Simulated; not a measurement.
C3H6N2OSi2

```xyz
14

C     2.0657    0.6225   -1.0142
C     0.6257   -1.6656    0.3414
C    -1.5606    1.3562   -1.9111
N     0.3108   -2.7822    0.2335
N    -1.3368    1.4407   -3.0514
O    -0.3287    0.9849    0.6141
Si    1.0969    0.1362    0.4883
Si   -1.8163    1.1960   -0.0700
H     2.9888    0.0257   -1.0884
H     2.3468    1.6865   -0.9635
H     1.4770    0.4652   -1.9317
H     1.8345    0.2956    1.7640
H    -2.7009    0.0261    0.1528
H    -2.4127    2.4608    0.4169
```

Geometry: r2SCAN-D4/def2-SVP.

Computed with isolated molecule in a Gaussian basis; Kohn-Sham density functional theory, functional PBE0.

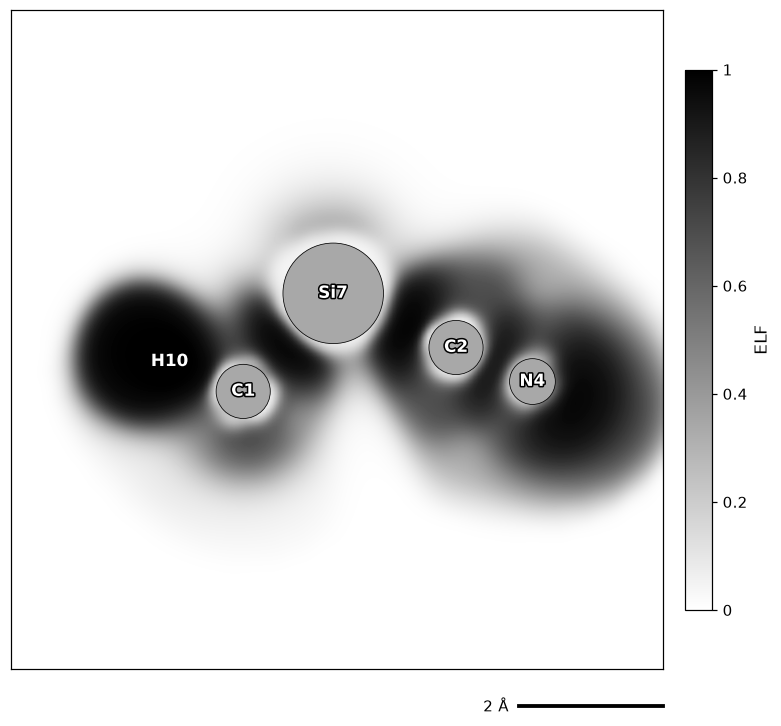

Figure 1. Electron localisation function on the plane of atoms Si7, C1 and H10. Grey discs cover the atomic cores.

> What do the fields say about this system?

The plane passes through C, N, Si and H nuclei. C–N (1.17 Å): the ELF peaks at about 0.90 between the atoms: a short, multiple covalent bond. C–Si (1.85 Å): the ELF peaks at about 0.95 between the atoms: a covalent bond. C–H (1.10 Å): the ELF climbs to about 1 towards the hydrogen, as it does in any bond to H: an ordinary covalent bond to hydrogen. The ELF also peaks beside N4, away from the bonds: lone-pair regions.

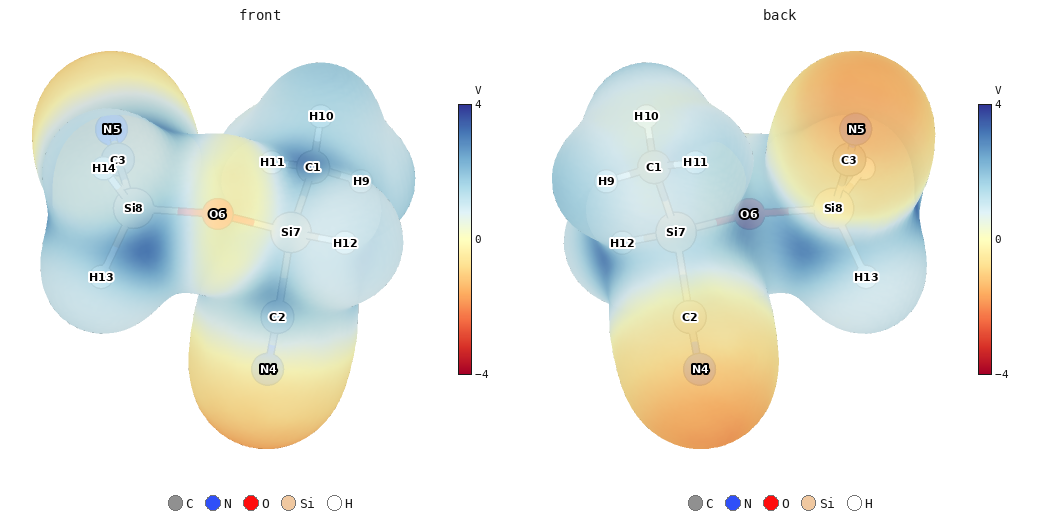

Figure 2. The molecular electrostatic potential painted on the density surface at 0.004 e/bohr³, seen from the front and from behind; the colour scale runs from red (negative) to blue (positive).

> Describe the electrostatic potential map.

The most negative region (about −1.7 V, or −39 kcal/mol for a unit charge) lies over N4, the most positive (about +3.0 V, or +69 kcal/mol for a unit charge) over Si8. N4 is a likely acceptor of a hydrogen bond.

> How polar is the molecule by this calculation?

Its dipole moment is 3.92 D.

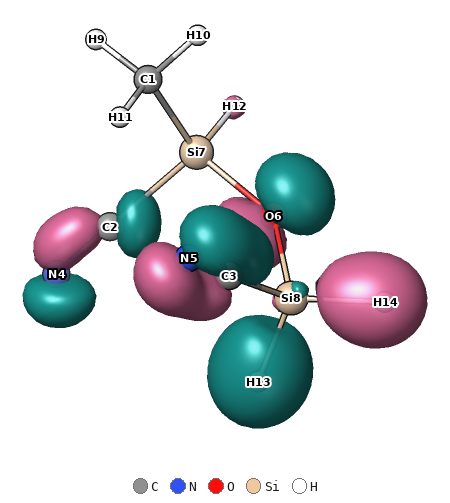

Figure 3. The HOMO−1 at ±0.15 Å⁻³ᐟ² (teal and pink are the two phases), seen at an oblique angle.

> Where does this orbital lie, and at what energy?

It lies mainly on O6 (about 20 %), Si8 (about 15 %), H13 (about 15 %), N5 (about 15 %), H14 (about 10 %) and C3 (about 10 %). Its energy is −9.75 eV.

Run time: the run behind this (14 atoms in its input) took 6.9 s of wall time on 4 threads of Arm Neoverse V1. Command: `dft run input.yaml --threads 4 --pin off --max-ram 7830MiB --events-out events.jsonl --progress --plain --runs-dir runs`. The host was shared with other jobs. The program was a development build.
